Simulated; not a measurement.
**Run report: Zn5Se3S2, single-point calculation**

System: Zn5Se3S2 (10 atoms in the cell).
Method: DFT PBE, scalar-relativistic, plane waves, PAW, no spin polarisation.

The structure was made by a generator, so it may or may not be a known phase. Figures and captions count atoms from 1; the log counts them from 0 in places.

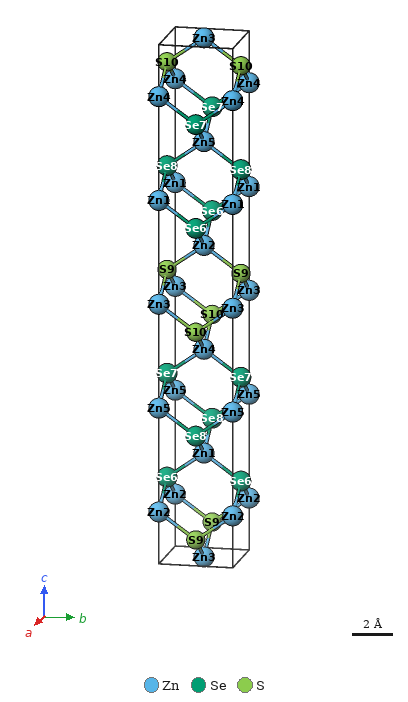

**Figure 1.** The input geometry (ball-and-stick view of the cell 2 times as large as that of the calculation, set on its symmetry axes, seen slightly off an axis; atoms are numbered from 1 in the order of the input). An atom can appear more than once, as a periodic image.

### Input
```yaml
crystal:
  lattice:
    - [-1.93612197, 1.93612197, 13.69044977]
    - [1.93612197, -1.93612197, 13.69044977]
    - [1.93612197, 1.93612197, -13.69044977]
  atoms:
    - { symbol: Zn, position: [0.7, 0.7, 0.0] }
    - { symbol: Zn, position: [0.1, 0.1, 0.0] }
    - { symbol: Zn, position: [0.5, 0.5, 0.0] }
    - { symbol: Zn, position: [0.9, 0.9, 0.0] }
    - { symbol: Zn, position: [0.3, 0.3, 0.0] }
    - { symbol: Se, position: [0.15, 0.65, 0.5] }
    - { symbol: Se, position: [0.35, 0.85, 0.5] }
    - { symbol: Se, position: [0.75, 0.25, 0.5] }
    - { symbol: S, position: [0.55, 0.05, 0.5] }
    - { symbol: S, position: [0.95, 0.45, 0.5] }
basis:
  ecutwfc: 420
kpoints:
  mp_grid: { grid: [6, 6, 6] }
hamiltonian:
  xc: pbe
scf:
  occupations: { method: gaussian, width: 0.1 }
  lower_state_search: "off"
output:
  forces: true
  stress: true
  eigenvalues: true
```

Launched with:
```bash
dft run input.yaml --threads 4 --pin off --max-ram 8192MiB --backend cpu --events-out ev --progress --plain --runs-dir out
```

### What the program printed
```
basis.fft_grid_basis auto: the FFT boxes are laid along the combinations [[1, 0, 1], [0, 1, 1], [0, 0, 1]] of the cell's own vectors, 3.872, 3.872 and 13.962 Å long. The dense box has 27×27×96 points. Along the cell's own vectors, as sized, it would have 96×96×96, 12.64 times as many. Of the 8 symmetry operations that the crystal satisfies within crystal.symmetry.tolerance (time reversal apart; of a slab, those that keep its plane) the dense box along the cell's own vectors carries 8, and the one as laid loses 6 of those. basis.fft_grid_basis: typed keeps the cell's own vectors: state it where this run's energies or levels are differenced outside the engine with another run's, or held beside a run that keeps those vectors.
Engine: dft, x86_64-unknown-linux-gnu
Pseudopotentials: kind: paw
Pseudopotential: Zn, paw, valence charge 12, recommended cutoff 420 eV (normal), Zn.paw
Pseudopotential: Se, paw, valence charge 16, recommended cutoff 420 eV (normal), Se.paw
Pseudopotential: S, paw, valence charge 6, recommended cutoff 420 eV (normal), S.paw
Functional definition: PBE
  parameter kappa = 0.804
  parameter beta = 0.06672455060314922
  exchange = pbe_x(kappa = kappa, mu = beta*pi^2/3)
  correlation = pbe_c(beta = beta)
Crystal: 10 atoms, lattice volume = 205.278 Å³
Basis set: ecut = 420 eV, 4049 PW (Γ), FFT grids on a1+a3, a2+a3, a3, exchange–correlation on 54×54×192 points (8 copies of the dense FFT grid, shifted against one another)
Bands: 72, of which v1, the nominal top of the filled ones, is band 60 counted from 1 (59 counted from 0)
Symmetry: 8 space group operations
Space group: I-4m2 (ITA 119), of the structure as read, at distance tolerance 5.9e-5 Å
k-points: 30 of 216 (time reversal used)
Non-local potential: Zn, projectors of the file, l = 0: 2, l = 1: 2, l = 2: 3, l = 3: 1
Non-local potential: Se, projectors of the file, l = 0: 2, l = 1: 2, l = 2: 3, l = 3: 1
Non-local potential: S, projectors of the file, l = 0: 2, l = 1: 2, l = 2: 2
PAW form: soft (Blöchl's): semilocal exchange-correlation on the pseudo side does not see the compensation charge
PAW one-centre angular grid: Zn, 590 points (default); XC on 64 Gauss nodes
PAW one-centre angular grid: Se, 590 points (default); XC on 64 Gauss nodes
PAW one-centre angular grid: S, 110 points (default); XC on 64 Gauss nodes
Initial density: superposition of atomic densities (neutral atoms: chi_scale 0, normalization atom), corrected by the library's trained network
Initial wavefunctions: pseudopotential atomic-orbital guess
Functional: x = pbe(κ = 0.804, μ = 0.2195149727645171), c = pbe(β = 0.06672455060314922)
SCF iter   1: F=—  HF=-34813.551586 eV  |F-HF|=—  |Δ(HF+E_count)|=         —  Δρ=6.97e-4  dr2=1.47e-3  ethr=1.77e-3  ⟨swp⟩=8.1  Hψ=9657  notcnv=0  defer=4
preconditioner: auto → Resta (q_TF=auto, 2.495 Å⁻¹)  ε∞=6.0  [insulator: Δε(μ)=1.778 eV  Ē_g=11.004 eV  σ=0.100 eV  W_gap=1.00  n_scr=62 (ndim 8)  ℏωp=24.6 eV  f_vac=0.069  D(μ)=0.00/eV (n_scr^D=0)  ε∞_Penn≈6.0]
SCF iter   2: F=—  HF=-34813.551325 eV  |F-HF|=—  |Δ(HF+E_count)|=   2.61e-4  Δρ=4.68e-4  dr2=5.74e-4  ethr=1.22e-6  ⟨swp⟩=2.0  Hψ=4278  notcnv=0  defer=6
SCF iter   3: F=—  HF=-34813.551430 eV  |F-HF|=—  |Δ(HF+E_count)|=   1.05e-4  Δρ=2.62e-4  dr2=8.17e-5  ethr=4.79e-7  ⟨swp⟩=2.0  Hψ=3787  notcnv=0
automatic band count: iteration 3 solves 69 bands in place of 72: the levels show a gap, and the empty bands left out lie too high to hold charge; the band table lists the bands solved (type scf.n_extra_bands for more)
SCF iter   4: F=—  HF=-34813.551308 eV  |F-HF|=—  |Δ(HF+E_count)|=   1.22e-4  Δρ=7.86e-5  dr2=1.07e-5  ethr=6.81e-8  ⟨swp⟩=2.0  Hψ=3787  notcnv=0
SCF iter   5: F=—  HF=-34813.551215 eV  |F-HF|=—  |Δ(HF+E_count)|=   9.35e-5  Δρ=5.19e-5  dr2=4.44e-6  ethr=8.94e-9  ⟨swp⟩=2.0  Hψ=3787  notcnv=0
SCF iter   6: F=—  HF=-34813.551215 eV  |F-HF|=—  |Δ(HF+E_count)|=   9.59e-8  Δρ=1.68e-5  dr2=8.36e-7  ethr=3.70e-9  ⟨swp⟩=2.0  Hψ=3085  notcnv=0
SCF iter   7: F=-34813.551216 eV  HF=-34813.551216 eV  |F-HF|=1.05e-7  |Δ(HF+E_count)|=   9.09e-7  Δρ=4.78e-6  dr2=8.19e-8  ethr=8.33e-11  ⟨swp⟩=6.9  Hψ=8967  notcnv=0
SCF 1 converged in 7 iterations: F = -34813.551216 eV  dr2 = 8.19e-8
  greatest PAW one-centre occupation: 1.000 electrons in one spin orbital (limit 2), on the Se atom at site 7 (counted from 0), in its partial waves of l = 2
SCF converged after 7 iterations
Free energy (F): -34813.551216 eV
Harris-Foulkes:  -34813.551216 eV  (|F-HF|=1.05e-7)
Internal energy: -34813.551216 eV  (E = F + TS)
E sigma→0 (E₀):  -34813.551216 eV
Fermi energy:    7.991848 eV
--- Per-component energies (eV) ---
  E_band       = -1080.457521
  E_kinetic    = 1233.281664
  E_local      = -19147.495908  (includes V_loc(G=0)·N_el)
  E_nonlocal   = 1337.893997
  E_hartree    = 8781.560562
  E_xc         = -1197.058405
  E_vxc        = -734.984740  (∫ρ·V_xc dr)
  E_paw        = -16071.445471  (= ΣΔE_a)
  E_vpaw       = -1332.280924  (= ΣTr[D̂ρ^β])
  E_aug_tail   = -0.003526  (compensation charges beyond the density's cutoff)
  E_ewald      = -9750.284130
  E_smearing   = -0.000000  (= −TS)
  E_closure    = 0.000000  (closes the sum)
  Σ components = -34813.551216   (vs F -34813.551216, Δ=0.00e0)
--- Forces (eV/Å), atoms counted from 1 ---
  atom   1  Zn     0.00000000     0.00000000    -0.01479818
  atom   2  Zn     0.00000000     0.00000000    -0.82698565
  atom   3  Zn     0.00000000     0.00000000    -0.00000000
  atom   4  Zn     0.00000000     0.00000000     0.82698565
  atom   5  Zn     0.00000000    -0.00000000     0.01479818
  atom   6  Se    -0.00000000     0.00000000    -0.13145141
  atom   7  Se    -0.00000000     0.00000000     0.13145141
  atom   8  Se    -0.00000000     0.00000000     0.00000000
  atom   9  S     -0.00000000    -0.00000000    -0.10977738
  atom  10  S     -0.00000000     0.00000000     0.10977738
  max |Σ_I F_I| component: 1.25e-16 eV/Å
--- Stress (GPa, compression-positive) ---
        5.926936       0.000000       0.000000
        0.000000       5.926936       0.000000
       -0.000000       0.000000       5.826588
  P = ⅓ Tr σ = 5.8935 GPa (58.935 kbar)
--- Band table (eV; the first three rows and the last of 30) ---
  k-point 0: bands = ["-39.8626", "-39.8626", "-39.8625", "-39.8566", "-39.8556", "-39.8505", "-39.8505", "-39.8503", "-39.8503", "-39.8498", "-39.8498", "-39.8446", "-39.8446", "-39.8430", "-39.8430", "-6.6176", "-6.2174", "-5.9167", "-5.4622", "-5.1134", "0.2303", "0.2888", "0.3041", "0.3165", "0.3165", "0.4481", "0.4481", "0.5416", "0.5756", "0.5795", "0.5795", "0.6669", "0.6669", "0.7369", "0.7548", "0.7860", "0.8204", "0.8541", "0.8541", "0.9070", "0.9605", "0.9637", "1.0524", "1.0627", "1.1494", "2.5830", "2.7571", "4.8673", "4.8673", "4.8695", "4.8811", "4.9035", "4.9035", "6.0399", "6.0399", "6.1269", "6.1269", "7.0665", "7.0967", "7.0967", "8.8831", "10.2242", "10.3445", "10.9434", "10.9441", "11.1159", "11.2108", "11.6334", "11.6442"]
  k-point 1: bands = ["-39.8626", "-39.8626", "-39.8623", "-39.8565", "-39.8556", "-39.8505", "-39.8505", "-39.8504", "-39.8504", "-39.8496", "-39.8496", "-39.8446", "-39.8446", "-39.8430", "-39.8430", "-6.3518", "-6.0177", "-5.7396", "-5.3891", "-5.0634", "0.2952", "0.3338", "0.3582", "0.3976", "0.4025", "0.4416", "0.4751", "0.5716", "0.5762", "0.6410", "0.6575", "0.6622", "0.6856", "0.7341", "0.7663", "0.7749", "0.8074", "0.8712", "0.8724", "0.9492", "0.9631", "0.9912", "1.0969", "1.1234", "1.1644", "2.3702", "2.5195", "3.7821", "3.7940", "4.2053", "4.2347", "4.8406", "4.8508", "5.2607", "5.2789", "5.3150", "6.2954", "6.3330", "6.5184", "6.5689", "10.7404", "11.3003", "11.3293", "11.8520", "11.8828", "11.9428", "12.1843", "12.3366", "13.0556"]
  k-point 2: bands = ["-39.8627", "-39.8627", "-39.8619", "-39.8564", "-39.8557", "-39.8506", "-39.8506", "-39.8505", "-39.8504", "-39.8492", "-39.8492", "-39.8444", "-39.8444", "-39.8431", "-39.8431", "-5.7571", "-5.6072", "-5.4854", "-5.1178", "-4.9599", "0.2927", "0.3825", "0.4442", "0.4585", "0.5092", "0.5492", "0.5685", "0.6450", "0.6947", "0.6957", "0.7184", "0.7374", "0.7653", "0.7711", "0.7789", "0.8290", "0.8951", "0.9039", "0.9408", "0.9538", "1.0106", "1.0807", "1.1209", "1.1976", "1.3191", "2.0688", "2.2366", "2.6536", "2.6621", "3.3129", "3.7180", "3.7424", "4.2425", "4.2431", "5.0504", "5.0585", "5.1924", "5.1939", "5.4889", "5.5038", "10.6023", "11.0943", "11.1444", "11.2426", "12.1836", "12.1885", "12.7406", "12.7841", "13.0841"]
  k-point 29: bands = ["-39.8626", "-39.8626", "-39.8625", "-39.8566", "-39.8556", "-39.8505", "-39.8505", "-39.8503", "-39.8503", "-39.8498", "-39.8498", "-39.8446", "-39.8446", "-39.8430", "-39.8430", "-6.6031", "-6.2871", "-5.7477", "-5.6127", "-5.0764", "0.2299", "0.2860", "0.3066", "0.3170", "0.3170", "0.4439", "0.4439", "0.5392", "0.5769", "0.5979", "0.5979", "0.6488", "0.6488", "0.7346", "0.7548", "0.7860", "0.8129", "0.8576", "0.8576", "0.8895", "0.9607", "0.9635", "1.0476", "1.1446", "1.1494", "2.1888", "3.6480", "3.6923", "4.7011", "4.7011", "5.3708", "5.3708", "5.4067", "5.4067", "6.1347", "6.2154", "6.6587", "6.6587", "6.8910", "6.8910", "9.8113", "9.8988", "10.0990", "10.6919", "10.8219", "10.8966", "11.3579", "11.4385", "12.5276"]
```

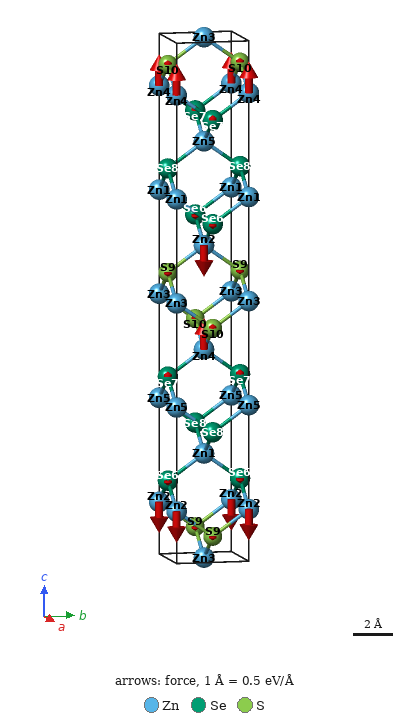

**Figure 2.** Forces on the atoms as red arrows (ball-and-stick view of the cell 2 times as large as that of the calculation, set on its symmetry axes, seen slightly off an axis; atoms are numbered from 1 in the order of the input); the smallest are left out. The largest act on Zn2, Zn4 (0.83 eV/Å). The geometry is not a stationary point of this energy.

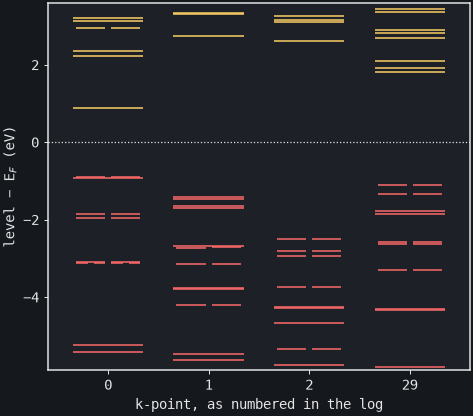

**Figure 3.** Kohn–Sham levels near the Fermi level (dotted) at the few k-points that the log prints; levels within 0.02 eV of each other stand side by side. Among these points the highest filled and lowest empty levels are 1.79 eV apart, which is the gap on the mesh.

### Results in brief

| quantity | value |
| --- | --- |
| outcome | converged |
| space group (tolerance 0.01 Å) | I-4m2 (119) |
| electrons treated | 120 |
| free energy | −34813.5512 eV |
| Fermi energy | 7.992 eV |
| gap on the k-point mesh | 1.79 eV |
| pressure | 5.89 GPa |
| largest force (length of the vector) | 0.827 eV/Å |
| hardware | 4 threads of Intel Xeon @ 2.50GHz (Skylake/Cascade Lake), 189 GiB of memory available, shared host |
| wall time | 17 s (CPU time 62 s) |
| peak memory | 0.77 GiB |

The cell is under a pressure of 5.9 GPa at this level, so it is not at its equilibrium volume.
